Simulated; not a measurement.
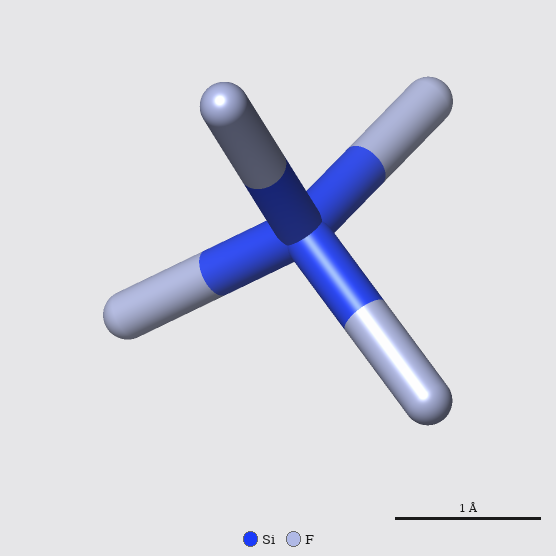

Rendered structure (stick style).

Computed geometry: PBE0-D4/def2-TZVP optimisation.

Description:

It has 5 atoms: 1 silicon and 4 fluorine (SiF₄). This geometry has Td symmetry. Coordination: 1 Si tetrahedral.

Cost: the PBE0-D4/def2-TZVP relaxation behind this took 10 s of wall time on one NVIDIA H100 GPU, with 4 threads of AMD EPYC 7R13. Shared host and GPU; development build.
